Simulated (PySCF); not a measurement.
# What a change does: NMR shielding calculation on CF2

System: CF2 (Difluoromethylene), SMILES F[C]F.
Method of run A: GIAO PBE0/pcSseg-1 NMR shielding, non-relativistic, IEF-PCM methanol (PySCF 2.14.0).

The geometry comes from this level: PBE0-D3(BJ)/def2-SVP. Text and figures count atoms from 1; the logs count them from 0 in places.

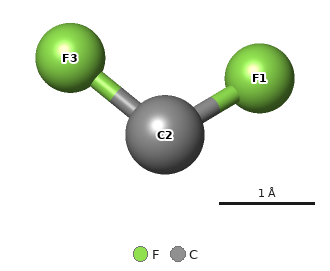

**Figure 1.** The structure as given in the input (ball-and-stick view, seen at a tilt; atoms are numbered from 1 in the order of the input).

## Input file, run A
```
{"job": {"kind": "nmr", "xc": "PBE0", "basis": "pcSseg-1", "solvent": "methanol", "pop": false}, "charge": 0, "multiplicity": 1}
F     -1.010011    -0.289485    -0.137922
C     -0.019540     0.488257     0.151230
F      1.035087    -0.233683    -0.035979
```

The first line tells a small driver script what to run in PySCF; the rest is the geometry in Å.

Launched with:
```bash
OMP_NUM_THREADS=1 python <driver script> task.json out
```

Hardware: 1 CPU thread, shared host.

## Output (run A)
```
coarse grid: 3264 points
cycle   1  E = -237.3623514717  dE =  4.013e-01  |g| = 5.784e-01  |ddm| = 1.620e+00
cycle   2  E = -237.2979480062  dE =  6.440e-02  |g| = 8.795e-01  |ddm| = 6.265e-01
cycle   3  E = -237.4179909500  dE = -1.200e-01  |g| = 4.995e-02  |ddm| = 3.920e-01
cycle   4  E = -237.4183357050  dE = -3.448e-04  |g| = 8.248e-03  |ddm| = 2.765e-02
cycle   5  E = -237.4183476549  dE = -1.195e-05  |g| = 1.519e-03  |ddm| = 8.696e-03
cycle   6  E = -237.4183482097  dE = -5.548e-07  |g| = 4.504e-04  |ddm| = 1.841e-03
final grid: 34416 points
cycle   7  E = -237.4478914687  dE = -1.381e-05  |g| = 3.019e-03  |ddm| = 7.190e-03
cycle   8  E = -237.4478898135  dE =  1.655e-06  |g| = 4.598e-03  |ddm| = 3.716e-03
cycle   9  E = -237.4478930937  dE = -3.280e-06  |g| = 2.124e-04  |ddm| = 2.029e-03
cycle  10  E = -237.4478931022  dE = -8.504e-09  |g| = 5.698e-05  |ddm| = 2.272e-04
cycle  11  E = -237.4478931025  dE = -2.493e-10  |g| = 4.423e-05  |ddm| = 4.282e-05
cycle  12  E = -237.4478931028  dE = -2.766e-10  |g| = 2.224e-06  |ddm| = 1.866e-05
converged SCF energy = -237.4478931028

GIAO shielding tensors (ppm)
atom      isotropic    diamagn.    paramagn.     s11        s22        s33       span
  0 F      -68.261     473.382    -541.643   -547.863     80.799    262.281    810.144
  1 C     -132.350     242.402    -374.752   -446.195     17.380     31.764    477.960
  2 F      -68.224     473.368    -541.592   -547.600     80.478    262.451    810.051
```

For run B the input was changed thus:
```diff
-"solvent": "methanol"
-"pop": false
+"solvent": "chloroform"
+"pop": true
```

Predict how the results change.

The total energy of run B is 0.34 kcal/mol higher: the change of the electrostatic solvation energy at this fixed geometry, without cavity or dispersion terms. Of all shieldings, the largest change is that of F1 and F3, by −1.4 ppm. The number of SCF iterations is the same.

## Output (run B)
```
coarse grid: 3264 points
cycle   1  E = -237.3613837559  dE =  4.023e-01  |g| = 5.810e-01  |ddm| = 1.620e+00
cycle   2  E = -237.2945770394  dE =  6.681e-02  |g| = 8.892e-01  |ddm| = 6.295e-01
cycle   3  E = -237.4174294574  dE = -1.229e-01  |g| = 5.094e-02  |ddm| = 3.970e-01
cycle   4  E = -237.4177890445  dE = -3.596e-04  |g| = 8.361e-03  |ddm| = 2.793e-02
cycle   5  E = -237.4178010922  dE = -1.205e-05  |g| = 1.572e-03  |ddm| = 8.693e-03
cycle   6  E = -237.4178016706  dE = -5.784e-07  |g| = 4.816e-04  |ddm| = 1.863e-03
final grid: 34416 points
cycle   7  E = -237.4473441098  dE = -1.380e-05  |g| = 3.050e-03  |ddm| = 7.203e-03
cycle   8  E = -237.4473423717  dE =  1.738e-06  |g| = 4.673e-03  |ddm| = 3.763e-03
cycle   9  E = -237.4473457633  dE = -3.392e-06  |g| = 2.156e-04  |ddm| = 2.066e-03
cycle  10  E = -237.4473457719  dE = -8.558e-09  |g| = 6.339e-05  |ddm| = 2.281e-04
cycle  11  E = -237.4473457722  dE = -3.029e-10  |g| = 4.869e-05  |ddm| = 4.670e-05
cycle  12  E = -237.4473457725  dE = -3.394e-10  |g| = 2.131e-06  |ddm| = 2.063e-05
converged SCF energy = -237.4473457725

GIAO shielding tensors (ppm)
atom      isotropic    diamagn.    paramagn.     s11        s22        s33       span
  0 F      -69.663     473.422    -543.085   -551.715     80.820    261.907    813.622
  1 C     -133.693     242.329    -376.022   -450.369     17.688     31.601    481.970
  2 F      -69.617     473.409    -543.026   -551.437     80.507    262.080    813.517
```

## The two runs side by side

| quantity | run A | run B |
| --- | --- | --- |
| outcome | converged | converged |
| total energy (hartree) | −237.447893 | −237.447346 |
| HOMO (eV) | −8.67 | −8.67 |
| LUMO (eV) | −2.04 | −2.06 |
| dipole moment (D) | 0.76 | 0.73 |
| shielding of F1 (ppm) | −68.3 | −69.7 |
| shielding of C2 (ppm) | −132.4 | −133.7 |
| shielding of F3 (ppm) | −68.2 | −69.6 |
| SCF iterations | 12 | 12 |
| basis functions | 51 | 51 |
| wall time (shared host) | 2.5 s | 4.9 s |

Hardware for the timed runs behind this: one thread of Intel Xeon at 2.5 GHz. The machines were shared with other jobs.
